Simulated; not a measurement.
# V(100) / 3 layers Mo(100) / V(100): conductance against the span of the transmission's k-mesh

A convergence study of V(100) / 3 layers Mo(100) / V(100) over the span of the transmission's k-mesh.

Program: an electronic-structure code. Level of theory: plane-wave DFT, PBE, PAW files; ballistic transport by layer matching (Landauer), zero bias. Results are calculated unless marked as measured.

### Step 1. The starting structure

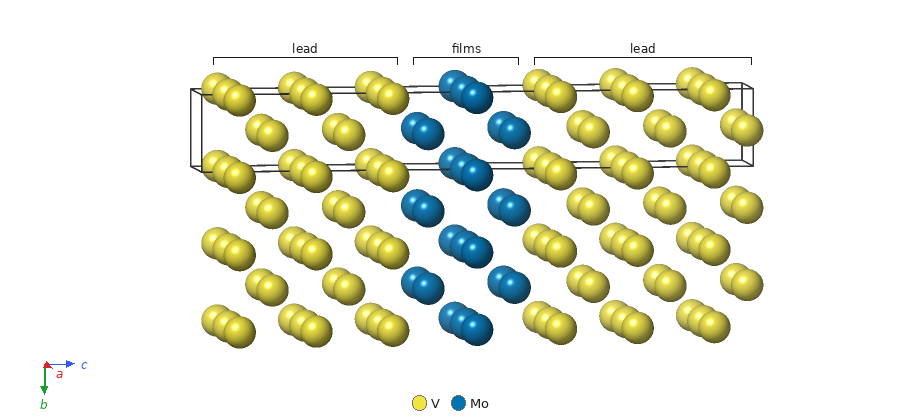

The starting structure, seen from the side, with the c axis across the page (vanadium yellow, molybdenum blue). 2×3×1 cells are drawn. Some periodic images of atoms are drawn too.

The cell holds 14 atoms: 11 V and 3 Mo. Cell: a = 3.026 Å, b = 3.026 Å, c = 21.749 Å, α = 90.0°, β = 90.0°, γ = 90.0°. It derives from V and Mo. Regions: lead, 11 atoms (11 V); films, 3 atoms (3 Mo). The structure is stacked along c, and the current runs across the ab planes.

### Step 2. Rung 1

This rung of a ladder sets the span of the transmission's k-mesh to 10 Å, coarser than advised. Energies from -0.27 to 0.27 eV in steps of 0.036 eV cover the slope of the Fermi function at 300 K, so the program can form a conductance.

input.yaml reads:

```yaml
crystal:
  lattice:
    - [3.026, 0.0, 0.0]
    - [0.0, 3.026, 0.0]
    - [0.0, 0.0, 21.7485630105]
  atoms:
    - { symbol: V, position: [0.0, 0.0, 0.0347839073] }
    - { symbol: V, position: [0.5, 0.5, 0.1043517219] }
    - { symbol: V, position: [0.0, 0.0, 0.1739195366] }
    - { symbol: V, position: [0.5, 0.5, 0.2434873512] }
    - { symbol: V, position: [0.0, 0.0, 0.3130551658] }
    - { symbol: Mo, position: [0.5, 0.5, 0.3869647463] }
    - { symbol: Mo, position: [0.0, 0.0, 0.4652160927] }
    - { symbol: Mo, position: [0.5, 0.5, 0.543467439] }
    - { symbol: V, position: [0.0, 0.0, 0.6173770195] }
    - { symbol: V, position: [0.5, 0.5, 0.6869448342] }
    - { symbol: V, position: [0.0, 0.0, 0.7565126488] }
    - { symbol: V, position: [0.5, 0.5, 0.8260804634] }
    - { symbol: V, position: [0.0, 0.0, 0.8956482781] }
    - { symbol: V, position: [0.5, 0.5, 0.9652160927] }
kpoints:
  mp_grid: { grid: [10, 10, 2] }
hamiltonian:
  xc: pbe
scf:
  occupations: { method: fermi_dirac, width: 0.1 }
output:
  transmission: { leads: [[0, 1]], kmesh: [4, 4], e_range: [-0.27, 0.27], de: 0.036 }
```

The run is started by

```sh
> dft run input.yaml --threads 4 --pin off --max-ram 8192MiB --backend cpu --events-out ev --progress --plain --runs-dir out
```

Numbers of over 12 decimals in the logs are rounded to 6 here.

Output:

```text
Engine: dft, aarch64-unknown-linux-gnu
Pseudopotentials: kind: paw
Pseudopotential: V, paw, valence charge 13, recommended cutoff 420 eV (normal), V.paw
Pseudopotential: Mo, paw, valence charge 14, recommended cutoff 420 eV (normal), Mo.paw
Functional definition: PBE
  parameter kappa = 0.804
  parameter beta = 0.066725
  exchange = pbe_x(kappa = kappa, mu = beta*pi^2/3)
  correlation = pbe_c(beta = beta)
Crystal: 14 atoms, lattice volume = 199.145 Å³
Basis set: ecut = 420 eV, 3841 PW (Γ)
Bands: 111, of which v1, the nominal top of the filled ones, is band 93 counted from 1 (92 counted from 0)
Symmetry: 16 space group operations
Space group: P4/mmm (ITA 123), of the structure as read, at distance tolerance 5.8e-5 Å
k-points: 42 of 200
Non-local potential: V, projectors of the file, l = 0: 3, l = 1: 2, l = 2: 3, l = 3: 1
Non-local potential: Mo, projectors of the file, l = 0: 3, l = 1: 2, l = 2: 2, l = 3: 1
PAW form: soft (Blöchl's): semilocal exchange-correlation on the pseudo side does not see the compensation charge
PAW one-centre angular grid: V, 590 points (default); XC on 64 Gauss nodes
PAW one-centre angular grid: Mo, 590 points (default); XC on 64 Gauss nodes
Initial density: superposition of atomic densities (neutral atoms: chi_scale 0, normalization atom), corrected by the library's trained network
Initial wavefunctions: pseudopotential atomic-orbital guess
Functional: x = pbe(κ = 0.804, μ = 0.219515), c = pbe(β = 0.066725)
SCF iter   1: F=—  HF=-46905.077536 eV  |F-HF|=—  |Δ(HF+E_count)|=         —  Δρ=1.07e-2  dr2=3.27e0  ethr=1.77e-3  ⟨swp⟩=5.0  Hψ=15353  notcnv=0
preconditioner: auto → Kerker (q_TF=auto, 2.695 Å⁻¹)  [metal: Δε(μ)=0.003 eV  Ē_g=3.216 eV  σ=0.100 eV  W_gap=0.01  n_scr=62 (ndim 8)  ℏωp=22.5 eV  f_vac=0.000  D(μ)=20.67/eV (n_scr^D=264)]
SCF iter   2: F=—  HF=-46905.055965 eV  |F-HF|=—  |Δ(HF+E_count)|=   2.16e-2  Δρ=5.13e-3  dr2=8.23e-1  ethr=1.77e-3  ⟨swp⟩=1.0  Hψ=5377  notcnv=0
SCF iter   3: F=—  HF=-46905.048688 eV  |F-HF|=—  |Δ(HF+E_count)|=   7.28e-3  Δρ=6.67e-4  dr2=9.29e-4  ethr=4.45e-4  ⟨swp⟩=1.0  Hψ=4662  notcnv=0
SCF iter   4: F=—  HF=-46905.048827 eV  |F-HF|=—  |Δ(HF+E_count)|=   1.39e-4  Δρ=2.26e-4  dr2=1.79e-4  ethr=5.02e-7  ⟨swp⟩=2.0  Hψ=6248  notcnv=0
SCF iter   5: F=—  HF=-46905.048826 eV  |F-HF|=—  |Δ(HF+E_count)|=   1.46e-6  Δρ=5.56e-5  dr2=7.71e-6  ethr=9.67e-8  ⟨swp⟩=2.1  Hψ=5724  notcnv=0
SCF iter   6: F=—  HF=-46905.048883 eV  |F-HF|=—  |Δ(HF+E_count)|=   5.71e-5  Δρ=2.08e-5  dr2=2.16e-6  ethr=4.17e-9  ⟨swp⟩=2.0  Hψ=5937  notcnv=0
SCF iter   7: F=—  HF=-46905.048883 eV  |F-HF|=—  |Δ(HF+E_count)|=   3.09e-8  Δρ=6.63e-6  dr2=1.39e-7  ethr=1.17e-9  ⟨swp⟩=1.9  Hψ=5080  notcnv=0
SCF iter   8: F=-46905.048883 eV  HF=-46905.048883 eV  |F-HF|=3.12e-8  |Δ(HF+E_count)|=   8.05e-9  Δρ=1.49e-6  dr2=3.28e-8  ethr=5.41e-11  ⟨swp⟩=5.4  Hψ=10838  notcnv=0
SCF 1 converged in 8 iterations: F = -46905.048883 eV  dr2 = 3.28e-8
  greatest PAW one-centre occupation: 1.000 electrons in one spin orbital (limit 2), on the V atom at site 8 (counted from 0), in its partial waves of l = 0
transmission: 18 of 180 steps passed
transmission: 40 of 180 steps passed
[...]
transmission: 180 of 180 steps passed
SCF converged after 8 iterations
Free energy (F): -46905.048883 eV
Harris-Foulkes:  -46905.048883 eV  (|F-HF|=3.12e-8)
Internal energy: -46904.382326 eV  (E = F + TS)
E sigma→0 (E₀):  -46904.715604 eV
Entropy (-TS):   -0.666557 eV (-47.611 meV/atom)
Fermi energy:    17.146470 eV
--- Per-component energies (eV) ---
  E_band       = -1820.872227
  E_kinetic    = 5016.095386
  E_local      = -12465.952985  (includes V_loc(G=0)·N_el)
  E_nonlocal   = -74.865178
  E_hartree    = 5405.699385
  E_xc         = -1983.948676
  E_vxc        = -2504.163544  (∫ρ·V_xc dr)
  E_paw        = -21841.497838  (= ΣΔE_a)
  E_vpaw       = -2603.385045  (= ΣTr[D̂ρ^β])
  E_aug_tail   = 0.002986  (compensation charges beyond the density's cutoff)
  E_ewald      = -20959.915407
  E_smearing   = -0.666557  (= −TS)
  E_closure    = 0.000000  (closes the sum)
  Σ components = -46905.048883   (vs F -46905.048883, Δ=0.00e0)
--- Band table (eV; the first three rows and the last of 42) ---
  k-point 0: bands = [... 89 lower, 17.5299, 17.6114, 17.6205, 17.6622, 17.6622, 17.6709, 17.6709, 17.8584, ... 14 higher]
  k-point 1: bands = [... 89 lower, 17.5470, 17.5470, 17.5549, 17.5549, 17.5553, 17.7666, 17.7851, 17.8826, ... 14 higher]
  k-point 2: bands = [... 89 lower, 17.4404, 17.4556, 17.5038, 17.6840, 17.7706, 17.7741, 17.8252, 17.8448, ... 14 higher]
  k-point 41: bands = [... 89 lower, 16.5404, 17.4101, 17.4101, 17.5613, 17.5613, 18.4403, 18.4403, 18.9203, ... 14 higher]
--- Transmission ---
  basis      : 81 plane waves across, 30 finite elements along
  points     : 6, standing for a mesh of 4 x 4
  filling    : by the input's occupations and mesh, since the crystals that have channels conduct as metals do. If one of these is a semiconductor, that mesh has misplaced its level
  energies   : 16 from -0.270000 to 0.270000 eV about the Fermi level, 0.036000 eV apart; the leads are filled to 0.000000 eV, and channels, transmission and decay are at 0.018000 eV
  crystal 0  : V1, at the sites [0, 1], period 1.5130 Å, over 16.64 Å; its Hamiltonian steps by up to 0.6 meV
    offset         : up to 0.0000 Å between an atom of the period and one for which it stands
    filled         : 59.9 meV over the level at which it is neutral
    channels       : 2.187500e0 a spin
    conductance    : 1.8315e15 S/m² at 300 K; may be off by some 0.0 % by where its bands' edges are placed, 59.5 % from the k-mesh, 9.4 % from the distance to neutral
  junction   : crystal 0 to crystal 0, -0.70 to 19.54 Å
    transmission   : 1.150427e0 a spin
    conductance    : 1.0156e15 S/m² at 300 K (1.7868e15 on every other point, 1.0157e15 on every other energy)
    error estimate : 0.0 % from the energy spacing and 0.0 % from band edges of the leads and from resonances (wavevectors taken as independent; lower de), 136.5 % from the k-mesh, 0.2 % from the steps of its leads' Hamiltonians or their offsets (lay more layers), 10.7 % from the distance to neutral
    resistance     : 4.3868e-4 Ω µm² beyond half of each lead's own
```

Wall time 20 s (4 threads of Arm Neoverse V1, shared host); peak memory 1.2 GiB; 78 s of CPU time.

In the SCF lines HF is the Harris–Foulkes energy and dr2 the Hartree energy of the density residual, in eV; the loop may stop once dr2 is under the threshold and the program's other checks hold. Hψ counts applications of the Hamiltonian.

The run finished; it serves as a test, and its numbers are not taken as the result.

### Step 3. Rung 2

This rung of a ladder sets the span of the transmission's k-mesh to 20 Å, coarser than advised.

Edit input.yaml of step 2 so:

```diff
@@ -27,2 +27,2 @@
 output:
-  transmission: { leads: [[0, 1]], kmesh: [4, 4], e_range: [-0.27, 0.27], de: 0.036 }
+  transmission: { leads: [[0, 1]], kmesh: [8, 8], e_range: [-0.27, 0.27], de: 0.036 }
```

Output:

```text
[...]
Crystal: 14 atoms, lattice volume = 199.145 Å³
Basis set: ecut = 420 eV, 3841 PW (Γ)
Bands: 111, of which v1, the nominal top of the filled ones, is band 93 counted from 1 (92 counted from 0)
Symmetry: 16 space group operations
[...]
k-points: 42 of 200
[...]
SCF iter   1: F=—  HF=-46905.077536 eV  |F-HF|=—  |Δ(HF+E_count)|=         —  Δρ=1.07e-2  dr2=3.27e0  ethr=1.77e-3  ⟨swp⟩=5.0  Hψ=15353  notcnv=0
[...]
SCF iter   8: F=-46905.048883 eV  HF=-46905.048883 eV  |F-HF|=3.12e-8  |Δ(HF+E_count)|=   8.05e-9  Δρ=1.49e-6  dr2=3.28e-8  ethr=5.41e-11  ⟨swp⟩=5.4  Hψ=10838  notcnv=0
SCF 1 converged in 8 iterations: F = -46905.048883 eV  dr2 = 3.28e-8
[...]
transmission: 48 of 450 steps passed
transmission: 90 of 450 steps passed
[...]
transmission: 450 of 450 steps passed
SCF converged after 8 iterations
Free energy (F): -46905.048883 eV
[...]
Internal energy: -46904.382326 eV  (E = F + TS)
E sigma→0 (E₀):  -46904.715604 eV
Entropy (-TS):   -0.666557 eV (-47.611 meV/atom)
Fermi energy:    17.146470 eV
[...]
--- Band table (eV; the first three rows and the last of 42) ---
  k-point 0: bands = [... 89 lower, 17.5299, 17.6114, 17.6205, 17.6622, 17.6622, 17.6709, 17.6709, 17.8584, ... 14 higher]
  k-point 1: bands = [... 89 lower, 17.5470, 17.5470, 17.5549, 17.5549, 17.5553, 17.7666, 17.7851, 17.8826, ... 14 higher]
  k-point 2: bands = [... 89 lower, 17.4404, 17.4556, 17.5038, 17.6840, 17.7706, 17.7741, 17.8252, 17.8448, ... 14 higher]
  k-point 41: bands = [... 89 lower, 16.5404, 17.4101, 17.4101, 17.5613, 17.5613, 18.4403, 18.4403, 18.9203, ... 14 higher]
--- Transmission ---
  basis      : 81 plane waves across, 30 finite elements along
  points     : 15, standing for a mesh of 8 x 8
[...]
filled         : 18.3 meV over the level at which it is neutral
    channels       : 2.546875e0 a spin
[...]
slowest decay  : 0.0417 /Å at (0.3750, 0.2500)
  junction   : crystal 0 to crystal 0, -0.70 to 19.54 Å
    transmission   : 1.371022e0 a spin
[...]
resistance     : 3.9789e-4 Ω µm² beyond half of each lead's own
```

Run time: 28 s. Hardware: 4 threads; peak memory 1.2 GiB.

The run finished; it serves as a test, and its numbers are not taken as the result.

### Step 4. Rung 3

This rung of a ladder sets the span of the transmission's k-mesh to 35 Å.

Edit input.yaml of step 3 so:

```diff
@@ -27,2 +27,6 @@
 output:
-  transmission: { leads: [[0, 1]], kmesh: [8, 8], e_range: [-0.27, 0.27], de: 0.036 }
+  transmission:
+    leads: [[0, 1]]
+    kmesh: [12, 12]
+    e_range: [-0.27, 0.27]
+    de: 0.036
```

Output:

```text
[...]
Crystal: 14 atoms, lattice volume = 199.145 Å³
Basis set: ecut = 420 eV, 3841 PW (Γ)
Bands: 111, of which v1, the nominal top of the filled ones, is band 93 counted from 1 (92 counted from 0)
Symmetry: 16 space group operations
[...]
k-points: 42 of 200
[...]
SCF iter   1: F=—  HF=-46905.077536 eV  |F-HF|=—  |Δ(HF+E_count)|=         —  Δρ=1.07e-2  dr2=3.27e0  ethr=1.77e-3  ⟨swp⟩=5.0  Hψ=15353  notcnv=0
[...]
SCF iter   8: F=-46905.048883 eV  HF=-46905.048883 eV  |F-HF|=3.12e-8  |Δ(HF+E_count)|=   8.05e-9  Δρ=1.49e-6  dr2=3.28e-8  ethr=5.41e-11  ⟨swp⟩=5.4  Hψ=10838  notcnv=0
SCF 1 converged in 8 iterations: F = -46905.048883 eV  dr2 = 3.28e-8
[...]
transmission: 86 of 840 steps passed
transmission: 168 of 840 steps passed
[...]
transmission: 840 of 840 steps passed
SCF converged after 8 iterations
Free energy (F): -46905.048883 eV
[...]
Internal energy: -46904.382326 eV  (E = F + TS)
E sigma→0 (E₀):  -46904.715604 eV
Entropy (-TS):   -0.666557 eV (-47.611 meV/atom)
Fermi energy:    17.146470 eV
[...]
--- Band table (eV; the first three rows and the last of 42) ---
  k-point 0: bands = [... 89 lower, 17.5299, 17.6114, 17.6205, 17.6622, 17.6622, 17.6709, 17.6709, 17.8584, ... 14 higher]
  k-point 1: bands = [... 89 lower, 17.5470, 17.5470, 17.5549, 17.5549, 17.5553, 17.7666, 17.7851, 17.8826, ... 14 higher]
  k-point 2: bands = [... 89 lower, 17.4404, 17.4556, 17.5038, 17.6840, 17.7706, 17.7741, 17.8252, 17.8448, ... 14 higher]
  k-point 41: bands = [... 89 lower, 16.5404, 17.4101, 17.4101, 17.5613, 17.5613, 18.4403, 18.4403, 18.9203, ... 14 higher]
--- Transmission ---
  basis      : 81 plane waves across, 30 finite elements along
  points     : 28, standing for a mesh of 12 x 12
[...]
filled         : 19.6 meV over the level at which it is neutral
    channels       : 2.409722e0 a spin
[...]
slowest decay  : 0.1476 /Å at (0.4167, 0.2500)
  junction   : crystal 0 to crystal 0, -0.70 to 19.54 Å
    transmission   : 1.318395e0 a spin
[...]
resistance     : 4.0170e-4 Ω µm² beyond half of each lead's own
```

It took 41 s on 4 threads; peak memory 1.2 GiB.

This run has no spin polarisation, although V can carry a moment.

This step gave:

```
free energy                                                                : -46905.0489 eV
energy at zero smearing                                                    : -46904.7156 eV
Fermi energy                                                               : 17.15 eV
cell area                                                                  : 9.157 Å²
step of the lead's potential                                               : 0.6 meV
ballistic conductance of the lead                                          : 2.05e15 S/m²
estimated errors of the lead's conductance                                 : 0, 12.9, 1.5 % (band edges, k-mesh, distance from neutral)
lead conductance per cell                                                  : 2.428 G₀
conductance of the junction                                                : 1.13e15 S/m²
junction conductance per cell                                              : 1.330 G₀
estimated errors of the junction's conductance                             : 0.3, 0, 19.3, 0.2, 1 % (energy step, band edges, k-mesh, leads' steps, distance from neutral)
area resistance that the stack adds (contact term taken off, spin by spin) : 0.4017 fΩ m²
```

Per spin. Transmission, zone mean against energy, zero at the Fermi level:

```
energy (eV)  transmission, zone mean
     -0.270                     1.31
     -0.234                     1.45
     -0.198                     1.48
     -0.162                     1.44
     -0.126                     1.40
     -0.090                     1.38
     -0.054                     1.37
     -0.018                     1.35
      0.018                     1.32
      0.054                     1.29
      0.090                     1.26
      0.126                     1.24
      0.162                     1.22
      0.198                     1.18
      0.234                     1.13
      0.270                     1.10
```

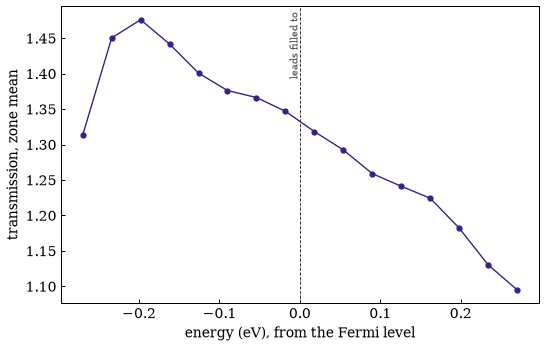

Transmission, zone mean against energy.

The lead's potential steps by 0.6 meV from period to period, small in itself. The program estimates the junction's conductance to 19 % from the k-mesh, 1 % from the leads' distance from neutral and 0.2 % from their steps.

### Step 5. Rung 4

This rung of a ladder sets the span of the transmission's k-mesh to 60 Å.

Edit input.yaml of step 4 so:

```diff
@@ -29,3 +29,3 @@
     leads: [[0, 1]]
-    kmesh: [12, 12]
+    kmesh: [20, 20]
     e_range: [-0.27, 0.27]
```

Output:

```text
[...]
Crystal: 14 atoms, lattice volume = 199.145 Å³
Basis set: ecut = 420 eV, 3841 PW (Γ)
Bands: 111, of which v1, the nominal top of the filled ones, is band 93 counted from 1 (92 counted from 0)
Symmetry: 16 space group operations
[...]
k-points: 42 of 200
[...]
--- Transmission ---
  basis      : 81 plane waves across, 30 finite elements along
  points     : 66, standing for a mesh of 20 x 20
[...]
filled         : 17.6 meV over the level at which it is neutral
    channels       : 2.467500e0 a spin
[...]
slowest decay  : 0.0782 /Å at (0.4500, 0.2500)
  junction   : crystal 0 to crystal 0, -0.70 to 19.54 Å
    transmission   : 1.343188e0 a spin
[...]
resistance     : 3.9696e-4 Ω µm² beyond half of each lead's own
[key lines of the parts left out:]
SCF converged after 8 iterations
Free energy (F): -46905.048883 eV
Fermi energy:    17.146470 eV
```

Wall time 74 s (4 threads); peak memory 1.2 GiB.

Numbers from this step:

* ballistic conductance of the lead: 2.12e15 S/m²
* estimated errors of the lead's conductance: 0, 5.2, 1.8 % (band edges, k-mesh, distance from neutral)
* lead conductance per cell: 2.504 G₀
* conductance of the junction: 1.15e15 S/m²
* junction conductance per cell: 1.360 G₀
* estimated errors of the junction's conductance: 0, 1.2, 6.5, 0.2, 1 % (energy step, band edges, k-mesh, leads' steps, distance from neutral)
* area resistance that the stack adds (contact term taken off, spin by spin): 0.3970 fΩ m²

Per spin. The transmission, zone mean by energy, zero at the Fermi level:

```
energy (eV)  transmission, zone mean
     -0.270                     1.34
     -0.234                     1.41
     -0.198                     1.44
     -0.162                     1.41
     -0.126                     1.43
     -0.090                     1.42
     -0.054                     1.40
     -0.018                     1.38
      0.018                     1.34
      0.054                     1.32
      0.090                     1.25
      0.126                     1.25
      0.162                     1.23
      0.198                     1.18
      0.234                     1.14
      0.270                     1.07
```

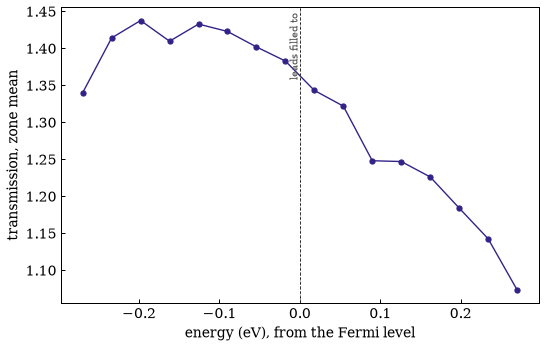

Transmission, zone mean against energy.

The conductance of the junction is 1.2e15 S/m², 2.2 % over the 1.1e15 S/m² of the last finished run, within the error estimates, leads' steps apart, of 19 and 6.5 %.

(Continued in part 2 of 2.)

[Logs are printed without paths, hosts, clocks, repeated set-up lines and the standing remarks that a program may print on its own settings, such as how far it seeks lower states.]

[Hosts, paths, dates, database ids (printed as entryN), source tags and the programs' standing remarks are cut or masked in the printed files.]
